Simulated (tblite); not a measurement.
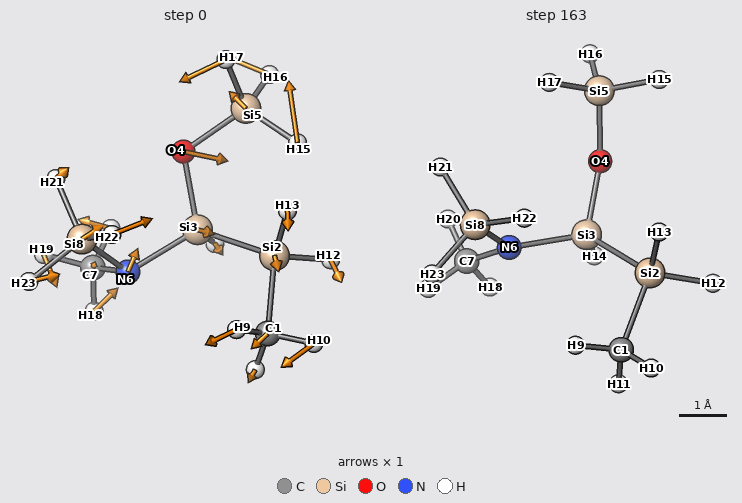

The structure of C₂H₁₅NOSi₄ before (left) and after (right) a relaxation, at one scale. The orange arrows give the displacements, at their true length.

The picture is a ball-and-stick view, seen at a tilt.

The calculation used GFN2-xTB geometry optimisation, gas phase in tblite. 

> What changed between the two?

The energy falls by 1.585 eV in 163 geometry steps. The largest move after the best rigid fit is that of H15, 1.40 Å. By element the largest moves are H 1.40 Å, O 1.08 Å, N 0.58 Å, Si 0.58 Å, C 0.52 Å. Some distances before and after: Si2–Si5 3.380 → 4.305 Å, Si2–Si3 2.174 → 2.296 Å, Si3–O4 1.726 → 1.631 Å, O4–Si5 1.690 → 1.616 Å. Among the angles between lasting bonds that change: Si3–O4–Si5 114.0° → 153.5°, Si3–N6–C7 106.1° → 119.2°, Si2–Si3–H14 107.7° → 119.3°. Among other motions, groups turn about O4–Si5 by about 110°, Si3–O4 by about 100°.

Cost: the GFN2-xTB geometry optimisation behind this (23 atoms in its input) took 2.1 s of wall time on one thread of Arm Neoverse V1, with a peak memory of 0.18 GiB. The host was shared with other jobs.
